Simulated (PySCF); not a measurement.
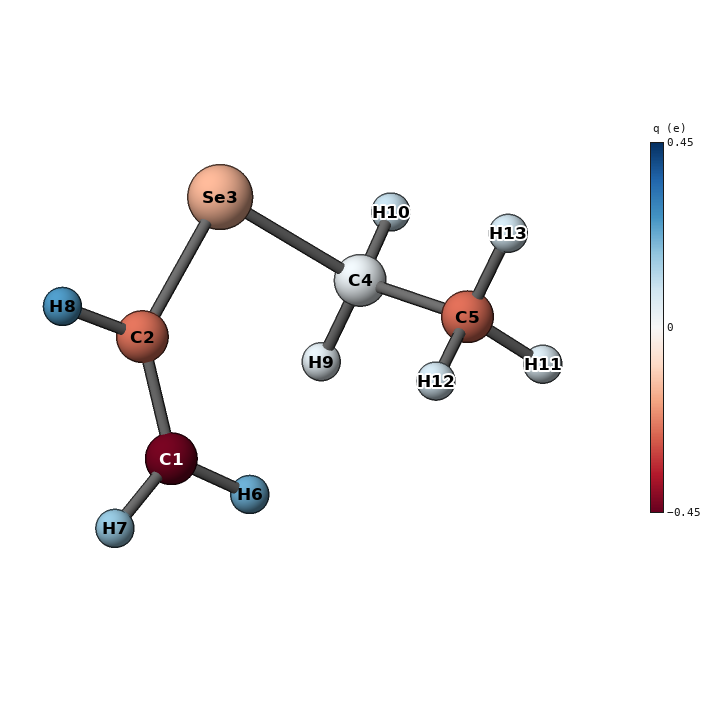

Atoms are coloured by their ESP-fitted charges. Computed geometry: PBE0-D3(BJ)/def2-SVP optimisation. No frequency run is at hand to confirm it as a minimum. Properties computed with PBE0/pcSseg-1 in cyclohexane (IEF-PCM) (PySCF 2.14.0).

List the ESP-fitted charges.

```json
{"atom": "C1", "value (e)": "−0.43"}
{"atom": "C2", "value (e)": "−0.24"}
{"atom": "Se3", "value (e)": "−0.15"}
{"atom": "C4", "value (e)": "0.03"}
{"atom": "C5", "value (e)": "−0.25"}
{"atom": "H6", "value (e)": "0.22"}
{"atom": "H7", "value (e)": "0.17"}
{"atom": "H8", "value (e)": "0.25"}
{"atom": "H9", "value (e)": "0.05"}
{"atom": "H10", "value (e)": "0.10"}
{"atom": "H11", "value (e)": "0.07"}
{"atom": "H12", "value (e)": "0.09"}
{"atom": "H13", "value (e)": "0.09"}
```

Cost: the PBE0/pcSseg-1 NMR shielding run behind this (13 atoms in its input) took 17 s on one thread of Arm Neoverse V1, with a peak memory of 0.77 GiB. The host was shared with other jobs.
